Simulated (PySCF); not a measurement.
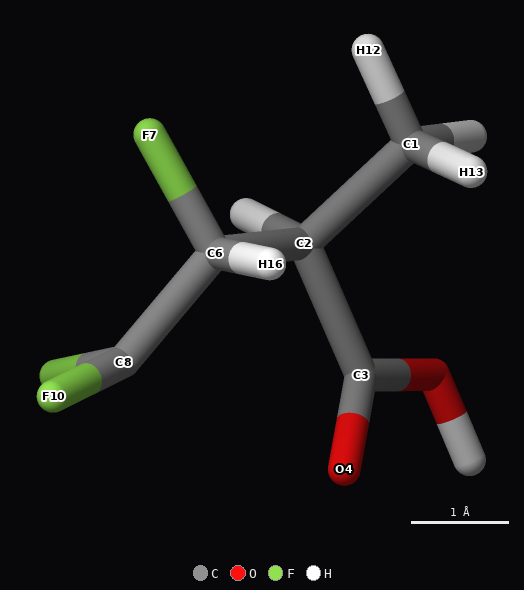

The structure (stick view, seen at a tilt; atoms are numbered from 1 in the order of the input). Bond lengths as drawn: C–C 1.48 to 1.53 Å, C–F 1.33 to 1.40 Å, C–H 1.09 to 1.10 Å, C–O 1.20 to 1.33 Å and H–O 0.97 Å.

# C5H6F3O2: EPR calculation

System: C5H6F3O2, multiplicity 2.
Method: UKS B3LYP, pcH-1 on C F H O, non-relativistic, mean-field spin-orbit, GIAO (PySCF 2.14.0).

It belongs to a series of runs on one base structure; here: H added to sp2 C.

What the program printed:
```
UKS, coarse grid
  cycle   1  E = -643.82101858  |g| = 9.14e-01
  cycle   2  E = -643.12393906  |g| = 1.68e+00
  cycle   3  E = -644.08021283  |g| = 2.63e-01
  cycle   4  E = -644.10149112  |g| = 1.14e-01
  cycle   5  E = -644.10565181  |g| = 2.71e-02
  cycle   6  E = -644.10595099  |g| = 9.23e-03
  cycle   7  E = -644.10598415  |g| = 2.71e-03
  cycle   8  E = -644.10598768  |g| = 1.23e-03
  cycle   9  E = -644.10598794  |g| = 5.01e-04
UKS, final grid
  cycle   1  E = -644.10608442  |g| = 8.04e-04
  cycle   2  E = -644.10608382  |g| = 1.54e-03
  cycle   3  E = -644.10608465  |g| = 2.05e-04
  cycle   4  E = -644.10608466  |g| = 2.83e-05
  cycle   5  E = -644.10608466  |g| = 1.40e-05
E = -644.10608466 Eh   <S^2> = 0.7531 (exact 0.7500)
g shifts (ppm)      1          2          3
  rmc          -281       -281       -281
  gc             21         90         68
  oz_so        -300       2357       2573
  total        -560       2166       2361
hyperfine (MHz)  atom isotope    a_iso     a_fc   dipolar eigenvalues
    0   13C      -1.27      -1.27     -0.27     -0.16      0.43
    1   13C      -1.73      -1.73     -1.11     -0.86      1.97
    2   13C      -1.55      -1.55     -1.71     -0.30      2.01
    3   17O     -26.81     -26.81    -11.02      5.26      5.76
    4   17O      -0.04      -0.04     -0.75      0.14      0.61
    5   13C      47.69      47.69     -3.78     -2.56      6.35
    6   19F     275.77     275.77   -113.67   -103.52    217.19
    7   13C     321.92     321.92    -85.36    -84.97    170.32
    8   19F     187.80     187.80   -228.01   -197.43    425.44
    9   19F     196.24     196.24   -239.71   -208.82    448.53
   10    1H       0.19       0.19     -0.78     -0.67      1.44
   11    1H       0.15       0.15     -1.11     -0.89      2.00
   12    1H       0.04       0.04     -1.15     -0.88      2.03
   13    1H       1.17       1.17     -3.03     -2.51      5.54
   14    1H      -0.09      -0.09     -1.09     -0.90      2.00
   15    1H       2.95       2.95     -7.87     -4.03     11.90
```

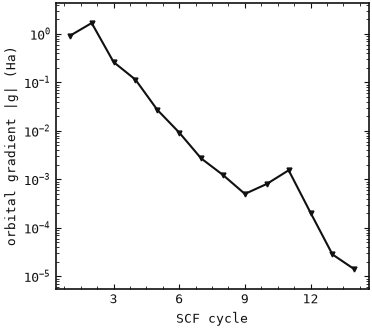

Convergence of the self-consistent field: orbital gradient |g| against the SCF cycle. All cycles printed in the log are drawn one after another.

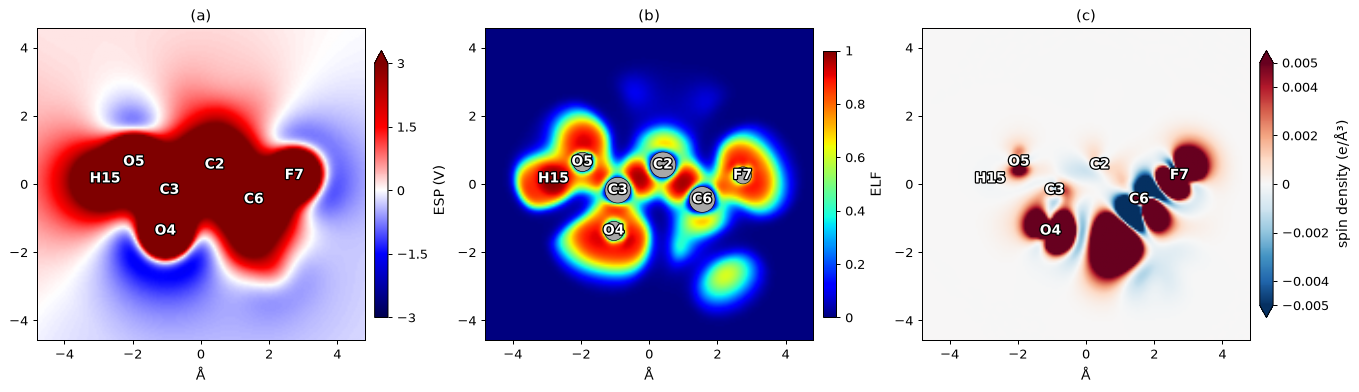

(a) molecular electrostatic potential; (b) electron localisation function; (c) spin density (α minus β) on the plane of atoms C3, C2 and C6. Grey discs, where drawn, cover atomic cores. C–O (1.20 Å): the ELF peaks at about 0.85 between the atoms; a multiple bond by its length, whose ELF region spreads away from the axis. O–H (0.97 Å): the ELF climbs to about 1 towards the hydrogen, as it does in any bond to H; a covalent bond by its length. C–O (1.33 Å): the ELF peaks at about 0.90 between the atoms, which marks a shared but strongly polarised pair. C–F (1.40 Å): the ELF peaks at about 0.80 between the atoms, which marks a polar covalent bond. C–C (1.52 Å): the ELF peaks at about 0.95 between the atoms (localised, shared-pair bonding). The unpaired spin (1 electron) lies mostly on C8 (about 0.6), F10 (about 0.1) and F9 (about 0.1), in electrons by Hirshfeld's partition.

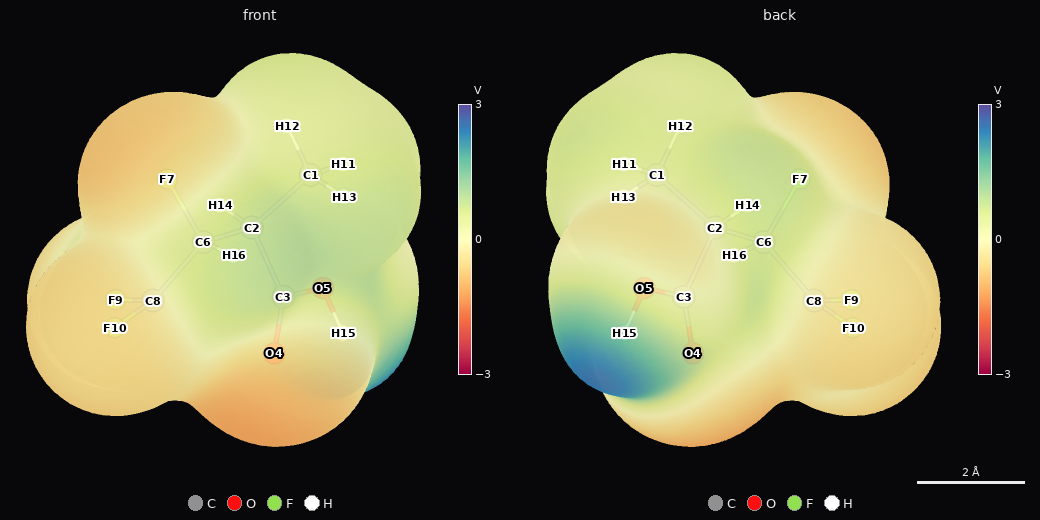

The electrostatic potential painted on the density surface at 0.001 e/bohr³, seen at a tilt and from behind; red is negative and blue positive. A positive charge is drawn to the negative regions and a negative charge to the positive ones.

This output came from the following input.

Input file:
```
{"job": {"kind": "epr", "basis": "pcH-1"}, "charge": 0, "multiplicity": 2}
C      1.111154     1.438426    -0.031217
C      0.252936     0.213328    -0.352714
C      0.857078    -1.036956     0.257424
O      0.311538    -1.730014     1.074201
O      2.074916    -1.285311    -0.214049
C     -1.178784     0.389877     0.165308
F     -1.772387     1.436165    -0.558416
C     -1.963143    -0.859734     0.039812
F     -1.964119    -1.518757    -1.121771
F     -3.153494    -0.951411     0.628336
H      2.110846     1.307933    -0.434974
H      0.662648     2.323643    -0.474040
H      1.180177     1.581349     1.044893
H      0.217067     0.076332    -1.438921
H      2.443731    -2.087067     0.191259
H     -1.197763     0.711142     1.213457
```

The first line tells a small driver script what to run in PySCF; the rest is the geometry in Å.

Launched with:
```bash
OMP_NUM_THREADS=1 python <driver script> task.json out
```

Summary:

```tsv
quantity	value
outcome	converged
total energy	−644.106085 hartree
⟨S²⟩	0.753
isotropic g	2.0036
hardware	1 CPU thread, shared host
wall time	1.7 min
peak memory	1.1 GiB
```

Hardware used: one thread of Arm Neoverse V1. The machine was shared with other jobs.
